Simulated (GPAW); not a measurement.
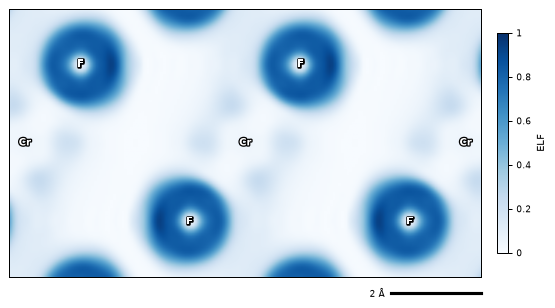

The picture shows: CrF2. Electron localisation function on the (110) plane of the calculation cell.

Space group P-3m1; a generated structure, not necessarily the stable one; built by placing these elements on a known structure type; not relaxed (largest force 1.2 eV/Å); computed pressure about −21 GPa in this cell.

Theory: Kohn-Sham DFT of a periodic cell, PBEsol, PAW data sets made by gpaw-setup for the functional in GPAW.

In a PAW calculation such maps are meaningful between the atoms, not at the nuclei.

Q: Read the bonding off the picture.

A: The section cuts through Cr and F sites. Cr–F (2.14 Å): the ELF peaks at about 0.80 in the valence shell of F, 0.6 Å from its nucleus, and is about 0.10 at the midpoint; no localised pair shows between them.

The PBEsol single point behind this (6 atoms in its input) took 87 s on one thread of Arm Neoverse V1. The host was shared with other jobs, which can slow a run.
